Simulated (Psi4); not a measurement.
# Run report: SiH5 (charge −1), polarizability calculation

The run: polarizability calculation of SiH5, charge −1, SMILES [H][Si-]([H])([H])([H])[H]. Method and program: PW86PBE/aug-cc-pV(T+d)Z, RKS (Psi4 1.11).

The geometry comes from this level: GFN2-xTB.

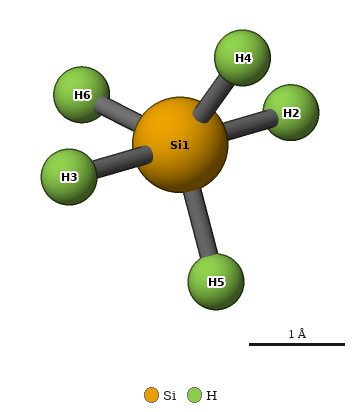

Fig. 1: The input geometry (ball-and-stick view, seen at a tilt; atoms are numbered from 1 in the order of the input). Bond lengths as drawn: H–Si 1.49 to 1.64 Å.

Input (job.dat):
```
memory 1600 mb

molecule system {
  -1 1
  Si    -0.000240     0.000230     0.001470
  H     -0.019890    -0.007790     1.639910
  H      0.021790     0.007860    -1.642440
  H      1.490630     0.011850     0.019200
  H     -0.757550     1.285100    -0.002620
  H     -0.734730    -1.297250    -0.015520
}

set {
  basis    aug-cc-pV(T+d)Z
  scf_type mem_df
}

properties('pw86pbe', properties=['dipole_polarizabilities'])
print_variables()
```

Machine: 1 thread of Intel Xeon @ 2.90GHz (Ice Lake), 12 GiB of memory available, shared host.

Command:
```bash
psi4 -i job.dat -o job.out -n 1
```

Log:
```
Psi4 1.11 release

   => Loading Basis Set <=

    Name: AUG-CC-PV(T+D)Z
    Role: ORBITAL
    Keyword: BASIS

         ---------------------------------------------------------
                                   SCF
                              RKS Reference
                        1 Threads,   1525 MiB Core
         ---------------------------------------------------------

  ==> Geometry <==

    Molecular point group: c1
    Full point group: C1

    Geometry (in Angstrom), charge = -1, multiplicity = 1:

       Center              X                  Y                   Z               Mass
    ------------   -----------------  -----------------  -----------------  -----------------
         SI          -0.000044261692     0.000042124920     0.000269233186    27.976926534650
         H           -0.019694261692    -0.007977875080     1.638709233186     1.007825032230
         H            0.021985738308     0.007672124920    -1.643640766814     1.007825032230
         H            1.490825738308     0.011662124920     0.017999233186     1.007825032230
         H           -0.757354261692     1.284912124920    -0.003820766814     1.007825032230
         H           -0.734534261692    -1.297437875080    -0.016720766814     1.007825032230

  Running in c1 symmetry.

  Rotational constants: A =      2.50746  B =      1.91806  C =      1.91689 [cm^-1]
  Rotational constants: A =  75171.82605  B =  57501.97236  C =  57467.01053 [MHz]
  Nuclear repulsion =   26.139781458618401

  Charge       = -1
  Multiplicity = 1
  Electrons    = 20
  Nalpha       = 10
  Nbeta        = 10

  ==> Algorithm <==

  SCF Algorithm Type is MEM_DF.
  DIIS enabled.
  MOM disabled.
  Fractional occupation disabled.
  Guess Type is SAD.
  Energy threshold   = 1.00e-06
  Density threshold  = 1.00e-06
  Integral threshold = 1.00e-12

  ==> Primary Basis <==

  Basis Set: AUG-CC-PV(T+D)Z
    Blend: AUG-CC-PV(T+D)Z
    Number of shells: 62
    Number of basis functions: 170
    Number of Cartesian functions: 190
    Spherical Harmonics?: true
    Max angular momentum: 3

  ==> DFT Potential <==

   => LibXC <=

    Version 7.1.2

   => Composite Functional: PW86PBE <=

    PW86PBE GGA Exchange-Correlation Functional

    Deriv               =              1
    GGA                 =           TRUE
    Meta                =          FALSE

    Exchange Hybrid     =          FALSE
    MP2 Hybrid          =          FALSE

   => Exchange Functionals <=

    1.0000    XC_GGA_X_PW86

   => Correlation Functionals <=

    1.0000     XC_GGA_C_PBE

   => LibXC Density Thresholds  <==

    XC_GGA_C_PBE:  1.00E-12
    XC_GGA_X_PW86:  1.00E-15

   => Molecular Quadrature <=

    Radial Scheme          =       TREUTLER
    Pruning Scheme         =           NONE
    Nuclear Scheme         =       TREUTLER

    Blocking Scheme        =         OCTREE
    BS radius alpha        =              1
    Pruning alpha          =              1
    Radial Points          =             75
    Spherical Points       =            302
    Total Points           =         132349
    Total Blocks           =           1052
    Max Points             =            256
    Max Functions          =            170
    Weights Tolerance      =       1.00E-15

   => Loading Basis Set <=

    Name: (AUG-CC-PV(T+D)Z AUX)
    Role: JKFIT
    Keyword: DF_BASIS_SCF

  ==> Integral Setup <==

  DFHelper Memory: AOs need 0.088 GiB; user supplied 0.499 GiB.
  SCF_SUBTYPE=INCORE selected. In-core MEM_DF algorithm will be used.
  Using in-core AOs.

  ==> MemDFJK: Density-Fitted J/K Matrices <==

    J tasked:                   Yes
    K tasked:                    No
    wK tasked:                   No
    Memory [MiB]:               510
    Algorithm:                 Core
    Schwarz Cutoff:           1E-12
    Mask sparsity (%):       0.0000
    Fitting Condition:        1E-10

   => Auxiliary Basis Set <=

  Basis Set: (AUG-CC-PV(T+D)Z AUX)
    Blend: AUG-CC-PVTZ-JKFIT
    Number of shells: 112
    Number of basis functions: 376
    Number of Cartesian functions: 455
    Spherical Harmonics?: true
    Max angular momentum: 4

  Cached 100.0% of DFT collocation blocks in 0.619 [GiB].

  Minimum eigenvalue in the overlap matrix is 1.2238585220E-05.
  Reciprocal condition number of the overlap matrix is 1.1667089618E-06.
    Using symmetric orthogonalization.

  ==> Pre-Iterations <==

  SCF Guess: Superposition of Atomic Densities via on-the-fly atomic UHF (no occupation information).

   -------------------------
    Irrep   Nso     Nmo
   -------------------------
     A        170     170
   -------------------------
    Total     170     170
   -------------------------

  ==> Iterations <==

                           Total Energy        Delta E     RMS |[F,P]|

   @DF-RKS iter SAD:  -292.17168797322188   -2.92172e+02   0.00000e+00
   @DF-RKS iter   1:  -292.32699198347041   -1.55304e-01   3.05459e-03 ADIIS/DIIS
   @DF-RKS iter   2:  -291.78206457838371    5.44927e-01   4.43943e-03 ADIIS/DIIS
   @DF-RKS iter   3:  -292.52452099330793   -7.42456e-01   6.27510e-04 ADIIS/DIIS
   @DF-RKS iter   4:  -292.53849202851819   -1.39710e-02   1.64882e-04 ADIIS/DIIS
   @DF-RKS iter   5:  -292.53904748863363   -5.55460e-04   3.69893e-05 DIIS
   @DF-RKS iter   6:  -292.53908691643215   -3.94278e-05   8.36791e-06 DIIS
   @DF-RKS iter   7:  -292.53908861410804   -1.69768e-06   1.94688e-06 DIIS
   @DF-RKS iter   8:  -292.53908869798715   -8.38791e-08   2.96040e-07 DIIS
  Energy and wave function converged.

  ==> Post-Iterations <==

   Electrons on quadrature grid:
      Ntotal   =   20.0000189364 ; deviation = 1.894e-05

    Orbital Energies [Eh]
    ---------------------

    Doubly Occupied:

       1A    -65.265238     2A     -4.830873     3A     -3.238112
       4A     -3.238103     5A     -3.236032     6A     -0.274039
       7A     -0.103931     8A     -0.103876     9A     -0.076493
      10A      0.036883

    Virtual:

      11A      0.107418    12A      0.131652    13A      0.137523
      14A      0.137539    15A      0.145378    16A      0.145401
      17A      0.146631    18A      0.182250    19A      0.204347
      20A      0.213158    21A      0.213175    22A      0.220578
      23A      0.220667    24A      0.297198    25A      0.297376
      26A      0.311499    27A      0.311515    28A      0.324657
      29A      0.335831    30A      0.335901    31A      0.351130
      32A      0.352754    33A      0.352777    34A      0.357505
      35A      0.389944    36A      0.390012    37A      0.423687
      38A      0.444465    39A      0.444673    40A      0.454028
      41A      0.507028    42A      0.507088    43A      0.519415
      44A      0.551329    45A      0.559093    46A      0.559361
      47A      0.569545    48A      0.611416    49A      0.611467
      50A      0.657502    51A      0.657691    52A      0.665054
      53A      0.666161    54A      0.666206    55A      0.672798
      56A      0.672836    57A      0.673905    58A      0.711059
      59A      0.816560    60A      0.872841    61A      0.873090
      62A      0.891379    63A      0.951657    64A      0.965898
      65A      0.980232    66A      0.980346    67A      1.002797
      68A      1.002955    69A      1.073876    70A      1.089518
      71A      1.089552    72A      1.092147    73A      1.092266
      74A      1.096953    75A      1.097011    76A      1.122492
      77A      1.137688    78A      1.137911    79A      1.153449
      80A      1.153637    81A      1.212036    82A      1.217932
      83A      1.221590    84A      1.226785    85A      1.226904
      86A      1.290884    87A      1.338050    88A      1.338197
      89A      1.346201    90A      1.370988    91A      1.371200
      92A      1.381873    93A      1.403139    94A      1.403350
      95A      1.423038    96A      1.423308    97A      1.428353
      98A      1.504775    99A      1.505070   100A      1.540210
     101A      1.540412   102A      1.585052   103A      1.738980
     104A      1.739805   105A      1.782120   106A      1.830093
     107A      1.957032   108A      1.957328   109A      2.000411
     110A      2.023933   111A      2.024406   112A      2.065007
     113A      2.095017   114A      2.095182   115A      2.133736
     116A      2.175884   117A      2.844094   118A      2.844308
     119A      2.940689   120A      3.202737   121A      3.343618
     122A      3.344039   123A      3.469083   124A      3.636935
     125A      3.780643   126A      3.806096   127A      3.806250
     128A      3.820493   129A      3.820551   130A      3.846468
     131A      3.846553   132A      3.882821   133A      3.883054
     134A      3.899840   135A      3.900114   136A      3.918486
     137A      3.963904   138A      3.983957   139A      3.984104
     140A      4.000476   141A      4.106909   142A      4.107062
     143A      4.134608   144A      4.135084   145A      4.162939
     146A      4.283158   147A      4.296531   148A      4.296800
     149A      4.309181   150A      4.309649   151A      4.313947
     152A      4.457445   153A      4.458148   154A      4.483636
     155A      4.484499   156A      4.545127   157A      4.545330
     158A      4.663844   159A      4.669508   160A      4.757327
     161A      4.801486   162A      4.801796   163A      4.861638
     164A      5.130204   165A      5.131284   166A      5.747106
     167A      5.748141   168A      5.807181   169A      6.178787
     170A      8.441330

    Final Occupation by Irrep:
              A
    DOCC [    10 ]
    NA   [    10 ]
    NB   [    10 ]

  @DF-RKS Final Energy:  -292.53908869798715

   => Energetics <=

    Nuclear Repulsion Energy =             26.1397814586184012
    One-Electron Energy =                -460.1894989648441197
    Two-Electron Energy =                 164.5013523734725993
    DFT Exchange-Correlation Energy =     -22.9907235652340276
    Empirical Dispersion Energy =           0.0000000000000000
    VV10 Nonlocal Energy =                  0.0000000000000000
    Total Energy =                       -292.5390886979871539

Computation Completed

Properties will be evaluated at   0.000000,   0.000000,   0.000000 [a0]

Properties computed using the PW86PBE density matrix

 Multipole Moments:

 ------------------------------------------------------------------------------------
     Multipole            Electronic (a.u.)      Nuclear  (a.u.)        Total (a.u.)
 ------------------------------------------------------------------------------------

 L = 1.  Multiply by 2.5417464519 to convert [e a0] to [Debye]
 Dipole X            :         -0.0023872            0.0011509           -0.0012363
 Dipole Y            :          0.0013643           -0.0010953            0.0002689
 Dipole Z            :          0.0214903           -0.0070006            0.0144897
 Magnitude           :                                                    0.0145448

 ------------------------------------------------------------------------------------

         ---------------------------------------------------------
                       CPSCF Linear Response Solver
         ---------------------------------------------------------

   ==> Requested Responses <==

    Dipole polarizabilities

   ==> Coupled-Perturbed RKS Solver <==

    Maxiter             =         100
    Convergence         =   1.000E-06
    Number of equations =           3
   -----------------------------------------------------
     Iter   Residual RMS      Max RMS  Remain  Time [s]
   -----------------------------------------------------
    Guess      2.723e+00    2.788e+00       3         4
        1      7.662e-01    7.922e-01       3         7
        2      2.421e-01    3.124e-01       3        11
        3      3.865e-02    7.187e-02       3        15
        4      3.281e-03    6.801e-03       3        18
        5      7.255e-04    1.557e-03       3        22
        6      1.595e-04    3.372e-04       3        26
        7      2.110e-05    3.267e-05       3        30
        8      7.493e-06    1.250e-05       3        33
        9      6.103e-07    6.478e-07       0        37
   -----------------------------------------------------

    Solver has converged.

   ==> Response Properties <==

    => Dipole polarizabilities <=

              X          Y          Z
    ----- ---------- ---------- ----------
      X     55.10964   -0.01030   -0.77248
      Y     -0.01030   55.08508   -0.29447
      Z     -0.77247   -0.29447  115.99663

	total time  =         48 seconds =       0.80 minutes

  Variable Map:
  ----------------------------------------------------------------------------
  "CURRENT ENERGY"              =>    -292.539088697987
  "CURRENT REFERENCE ENERGY"    =>    -292.539088697987
  "DD SOLVATION ENERGY"         =>       0.000000000000
  "DFT FUNCTIONAL TOTAL ENERGY" =>    -292.539088697987
  "DFT TOTAL ENERGY"            =>    -292.539088697987
  "DFT VV10 ENERGY"             =>       0.000000000000
  "DFT XC ENERGY"               =>     -22.990723565234
  "DIPOLE POLARIZABILITY XX"    =>      55.109635769371
  "DIPOLE POLARIZABILITY XY"    =>      -0.010295649073
  "DIPOLE POLARIZABILITY XZ"    =>      -0.772475124030
  "DIPOLE POLARIZABILITY YX"    =>      -0.010295671460
  "DIPOLE POLARIZABILITY YY"    =>      55.085083136391
  "DIPOLE POLARIZABILITY YZ"    =>      -0.294471780546
  "DIPOLE POLARIZABILITY ZX"    =>      -0.772469953126
  "DIPOLE POLARIZABILITY ZY"    =>      -0.294469660893
  "DIPOLE POLARIZABILITY ZZ"    =>     115.996626052079
  "GRID ELECTRONS ALPHA"        =>      10.000009468211
  "GRID ELECTRONS BETA"         =>      10.000009468211
  "GRID ELECTRONS TOTAL"        =>      20.000018936421
  "NUCLEAR REPULSION ENERGY"    =>      26.139781458618
  "ONE-ELECTRON ENERGY"         =>    -460.189498964844
  "PCM POLARIZATION ENERGY"     =>       0.000000000000
  "PE ENERGY"                   =>       0.000000000000
  "SCF ITERATION ENERGY"        =>    -292.539088697987
  "SCF ITERATIONS"              =>       8.000000000000
  "SCF TOTAL ENERGY"            =>    -292.539088697987
  "TWO-ELECTRON ENERGY"         =>     164.501352373473
  "XC GRID RADIAL POINTS"       =>      75.000000000000
  "XC GRID SPHERICAL POINTS"    =>     302.000000000000
  "XC GRID TOTAL POINTS"        =>  132349.000000000000

  Array Variable Map:
  ----------------------------------------------------------------------------
  "PW86PBE DIPOLE"              =>      -0.001236337461 ... 0.014489661485 1 by 3
  "SCF DIPOLE"                  =>      -0.001236337461 ... 0.014489661485 1 by 3
  "SCF TOTAL ENERGIES"          =>    -292.171687973222 ... -292.539088697987 1 by 9

    Psi4 run time: 0:00:48.73
```

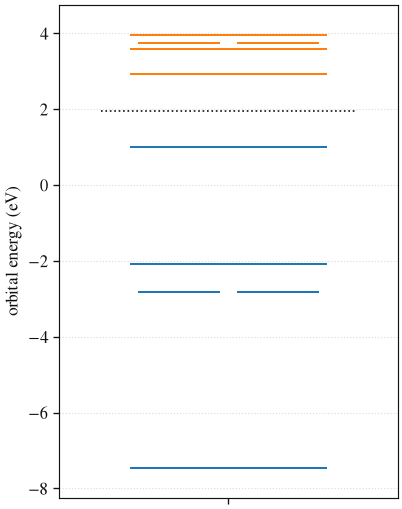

Fig. 2: Orbital energies near the frontier; the dotted line parts filled from empty levels, and levels within 0.02 eV of each other stand side by side. Highest filled 1.00 eV, lowest empty 2.92 eV, 1.92 eV apart.

Summary:

```tsv
quantity	value
outcome	converged
total energy	−292.539089 hartree
basis functions	170
HOMO	1.00 eV
LUMO	2.92 eV
wall time	50 s
peak memory	1 GiB
```

Also noted for this run: unbound anion.
